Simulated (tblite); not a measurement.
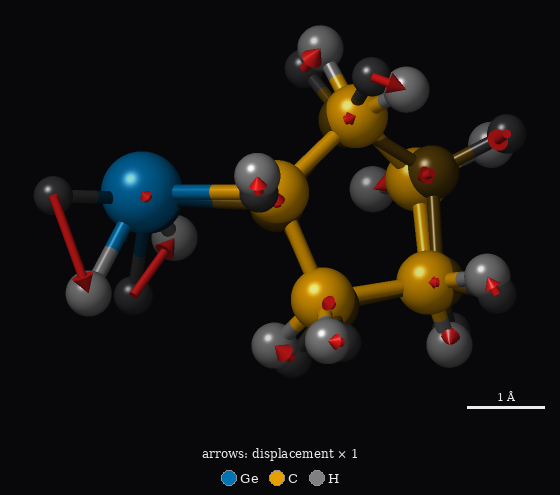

A relaxation of C₅H₁₁Ge (multiplicity 2). The starting structure is drawn faded, the final one solid; red arrows show the displacements, at their true length. The two geometries are superimposed by the best rigid fit.

A ball-and-stick model, seen face on.

The calculation used GFN2-xTB geometry optimisation, gas phase (tblite). 

**What happened in the run?**

An H atom moves most after the best rigid fit: 1.39 Å. Largest moves by element: H 1.39 Å, C 0.30 Å, Ge 0.14 Å. Near-neighbour distances that change, for instance: C–Ge 1.952 → 2.061 Å, C–H 1.129 → 1.092 Å, C–C 1.490 → 1.524 Å, C–C 1.507 → 1.531 Å. Among the angles between lasting bonds that change: H–Ge–H 105.9° → 95.8°, C–Ge–H 111.5° → 101.6°, C–Ge–H 111.7° → 103.4°. Among other motions, torsion angles change about C–Ge by about 55°. Over 132 geometry steps the energy falls by 65.6 kJ/mol. Cost: 0.84 s on 1 thread of Arm Neoverse V1, with other jobs on the host.
